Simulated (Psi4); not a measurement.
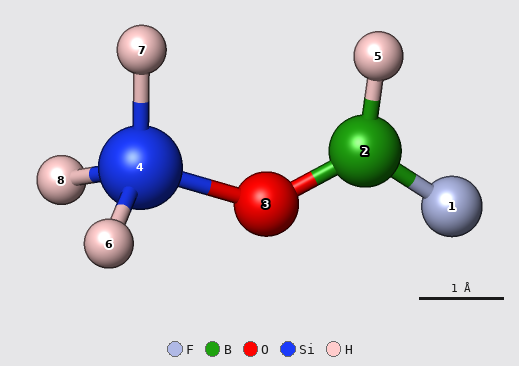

The structure (ball-and-stick view, seen at a tilt; atoms are numbered from 1 in the order of the input).

**Single-point calculation of BSiH$_{4}$OF**

System: BSiH$_{4}$OF.
Method: B3LYP/6-31G*, RKS (Psi4 1.11).

The geometry comes from this level: PBE0-D4/def2-TZVP.

Input file (bfh4osi.in)
```
memory 1600 MB

molecule {
  0 1
  F     -1.599400    -1.699200     1.426100
  B     -0.685400    -0.787600     1.133000
  O     -0.487500    -0.477100    -0.157600
  Si     0.521000     0.572800    -0.945400
  H     -0.075300    -0.278500     2.029800
  H     -0.317100     1.531000    -1.702400
  H      1.370700     1.295700     0.034600
  H      1.365000    -0.214300    -1.873700
  symmetry c1
}

set basis 6-31G*
set scf_type df
set scf_initial_accelerator none

result, w = energy('b3lyp', return_wfn=True)
```

Run as:
```bash
psi4 -i bfh4osi.in -o bfh4osi.out -n 1
```

Output
```
Psi4 1.11 release

   => Loading Basis Set <=

    Name: 6-31G*
    Role: ORBITAL
    Keyword: BASIS

         ---------------------------------------------------------
                                   SCF
                              RKS Reference
                        1 Threads,   1525 MiB Core
         ---------------------------------------------------------

  ==> Geometry <==

    Molecular point group: c1
    Full point group: C1

    Geometry (in Angstrom), charge = 0, multiplicity = 1:

       Center              X                  Y                   Z               Mass
    ------------   -----------------  -----------------  -----------------  -----------------
         F           -1.230326598822    -1.311986643985     1.309789874489    18.998403162730
         B           -0.316326598822    -0.400386643985     1.016689874489    11.009305360000
         O           -0.118426598822    -0.089886643985    -0.273910125511    15.994914619570
         SI           0.890073401178     0.960013356015    -1.061710125511    27.976926534650
         H            0.293773401178     0.108713356015     1.913489874489     1.007825032230
         H            0.051973401178     1.918213356015    -1.818710125511     1.007825032230
         H            1.739773401178     1.682913356015    -0.081710125511     1.007825032230
         H            1.734073401178     0.172913356015    -1.990010125511     1.007825032230

  Running in c1 symmetry.

  Rotational constants: A =      1.30937  B =      0.08295  C =      0.08021 [cm^-1]
  Rotational constants: A =  39253.99420  B =   2486.66646  C =   2404.74546 [MHz]
  Nuclear repulsion =  151.784365770348927

  Charge       = 0
  Multiplicity = 1
  Electrons    = 40
  Nalpha       = 20
  Nbeta        = 20

  ==> Algorithm <==

  SCF Algorithm Type is DF.
  DIIS enabled.
  MOM disabled.
  Fractional occupation disabled.
  Guess Type is SAD.
  Energy threshold   = 1.00e-06
  Density threshold  = 1.00e-06
  Integral threshold = 1.00e-12

  ==> Primary Basis <==

  Basis Set: 6-31G*
    Blend: 6-31G*
    Number of shells: 34
    Number of basis functions: 72
    Number of Cartesian functions: 72
    Spherical Harmonics?: false
    Max angular momentum: 2

  ==> DFT Potential <==

   => LibXC <=

    Version 7.1.2

   => Composite Functional: B3LYP <=

    B3LYP Hyb-GGA Exchange-Correlation Functional

    Deriv               =              1
    GGA                 =           TRUE
    Meta                =          FALSE

    Exchange Hybrid     =           TRUE
    MP2 Hybrid          =          FALSE

   => Exchange Functionals <=

    0.0800   Slater exchange
    0.7200         Becke 88

   => Exact (HF) Exchange <=

    0.2000               HF

   => Correlation Functionals <=

    0.1900   Vosko, Wilk & Nusair (VWN5_RPA)
    0.8100   Lee, Yang & Parr

   => LibXC Density Thresholds  <==

    XC_HYB_GGA_XC_B3LYP:  1.00E-15

   => Molecular Quadrature <=

    Radial Scheme          =       TREUTLER
    Pruning Scheme         =           NONE
    Nuclear Scheme         =       TREUTLER

    Blocking Scheme        =         OCTREE
    BS radius alpha        =              1
    Pruning alpha          =              1
    Radial Points          =             75
    Spherical Points       =            302
    Total Points           =         173334
    Total Blocks           =           1350
    Max Points             =            256
    Max Functions          =             71
    Weights Tolerance      =       1.00E-15

   => Loading Basis Set <=

    Name: (6-31G* AUX)
    Role: JKFIT
    Keyword: DF_BASIS_SCF

  ==> Integral Setup <==

  DFHelper Memory: AOs need 0.021 GiB; user supplied 0.822 GiB.
  SCF_SUBTYPE=INCORE selected. In-core MEM_DF algorithm will be used.
  Using in-core AOs.

  ==> MemDFJK: Density-Fitted J/K Matrices <==

    J tasked:                   Yes
    K tasked:                   Yes
    wK tasked:                   No
    Memory [MiB]:               842
    Algorithm:                 Core
    Schwarz Cutoff:           1E-12
    Mask sparsity (%):       1.8904
    Fitting Condition:        1E-10

   => Auxiliary Basis Set <=

  Basis Set: (6-31G* AUX)
    Blend: CC-PVDZ-JKFIT
    Number of shells: 144
    Number of basis functions: 473
    Number of Cartesian functions: 473
    Spherical Harmonics?: false
    Max angular momentum: 3

  Cached 100.0% of DFT collocation blocks in 0.295 [GiB].

  Minimum eigenvalue in the overlap matrix is 5.5520392094E-03.
  Reciprocal condition number of the overlap matrix is 8.7539320013E-04.
    Using symmetric orthogonalization.

  ==> Pre-Iterations <==

  SCF Guess: Superposition of Atomic Densities via on-the-fly atomic UHF (no occupation information).

   -------------------------
    Irrep   Nso     Nmo
   -------------------------
     A         72      72
   -------------------------
    Total      72      72
   -------------------------

  ==> Iterations <==

                           Total Energy        Delta E     RMS |[F,P]|

   @DF-RKS iter SAD:  -491.28942541903615   -4.91289e+02   0.00000e+00
   @DF-RKS iter   1:  -491.78550498016864   -4.96080e-01   9.29843e-03 DIIS
   @DF-RKS iter   2:  -491.46336121204354    3.22144e-01   1.56506e-02 DIIS
   @DF-RKS iter   3:  -491.94633670816341   -4.82975e-01   1.78425e-03 DIIS
   @DF-RKS iter   4:  -491.95157394201391   -5.23723e-03   8.23058e-04 DIIS
   @DF-RKS iter   5:  -491.95260002244089   -1.02608e-03   1.61717e-04 DIIS
   @DF-RKS iter   6:  -491.95265555054948   -5.55281e-05   2.00448e-05 DIIS
   @DF-RKS iter   7:  -491.95265672109974   -1.17055e-06   2.13331e-06 DIIS
   @DF-RKS iter   8:  -491.95265673312201   -1.20223e-08   7.34732e-07 DIIS
  Energy and wave function converged.

  ==> Post-Iterations <==

   Electrons on quadrature grid:
      Ntotal   =   40.0000111417 ; deviation = 1.114e-05

    Orbital Energies [Eh]
    ---------------------

    Doubly Occupied:

       1A    -66.167834     2A    -24.697070     3A    -19.173388
       4A     -6.827287     5A     -5.316836     6A     -3.677168
       7A     -3.674324     8A     -3.674233     9A     -1.201597
      10A     -1.028468    11A     -0.606400    12A     -0.530755
      13A     -0.483919    14A     -0.477096    15A     -0.454321
      16A     -0.403825    17A     -0.395860    18A     -0.361843
      19A     -0.336738    20A     -0.329903

    Virtual:

      21A      0.006785    22A      0.020544    23A      0.072053
      24A      0.074715    25A      0.114183    26A      0.157020
      27A      0.183440    28A      0.218822    29A      0.223582
      30A      0.224274    31A      0.312348    32A      0.336433
      33A      0.422475    34A      0.444131    35A      0.501567
      36A      0.571303    37A      0.576222    38A      0.652474
      39A      0.660558    40A      0.741487    41A      0.836742
      42A      0.878942    43A      1.010266    44A      1.037745
      45A      1.101086    46A      1.111053    47A      1.116658
      48A      1.175014    49A      1.176769    50A      1.297820
      51A      1.301282    52A      1.314351    53A      1.356139
      54A      1.461474    55A      1.557332    56A      1.682519
      57A      1.720199    58A      1.783774    59A      1.843141
      60A      1.852022    61A      1.969308    62A      2.152355
      63A      2.243893    64A      2.342792    65A      2.402805
      66A      2.802969    67A      2.882302    68A      2.919073
      69A      3.185475    70A      3.462531    71A      3.802011
      72A      4.328904

    Final Occupation by Irrep:
              A
    DOCC [    20 ]
    NA   [    20 ]
    NB   [    20 ]

  @DF-RKS Final Energy:  -491.95265673312201

   => Energetics <=

    Nuclear Repulsion Energy =            151.7843657703489271
    One-Electron Energy =                -981.4726340608501687
    Two-Electron Energy =                 374.5840840650255359
    DFT Exchange-Correlation Energy =     -36.8484725076463278
    Empirical Dispersion Energy =           0.0000000000000000
    VV10 Nonlocal Energy =                  0.0000000000000000
    Total Energy =                       -491.9526567331220122

Computation Completed

Properties will be evaluated at   0.000000,   0.000000,   0.000000 [a0]

Properties computed using the SCF density matrix

 Multipole Moments:

 ------------------------------------------------------------------------------------
     Multipole            Electronic (a.u.)      Nuclear  (a.u.)        Total (a.u.)
 ------------------------------------------------------------------------------------

 L = 1.  Multiply by 2.5417464519 to convert [e a0] to [Debye]
 Dipole X            :         -4.5906866            5.0618885            0.4712019
 Dipole Y            :         -4.8037480            5.2799595            0.4762115
 Dipole Z            :          3.8636534           -4.0829518           -0.2192984
 Magnitude           :                                                    0.7049116

 ------------------------------------------------------------------------------------

	total time  =          3 seconds =       0.05 minutes

    Psi4 run time: 0:00:03.21
```

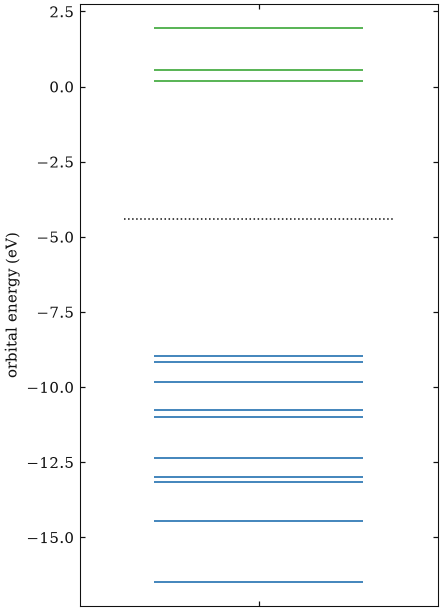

Orbital energies near the frontier; the dotted line parts filled from empty levels, and levels within 0.02 eV of each other stand side by side. Highest filled −8.98 eV, lowest empty 0.18 eV, 9.16 eV apart.

Summary

| quantity | value |
| --- | --- |
| outcome | converged |
| total energy | −491.952657 hartree |
| basis functions | 72 |
| HOMO | −8.98 eV |
| LUMO | 0.18 eV |
| dipole moment | 1.79 D |
| hardware | 1 thread of Intel Xeon (Sapphire Rapids), 16 GiB of memory available, shared host |
| wall time | 4.2 s |
| peak memory | 0.5 GiB |
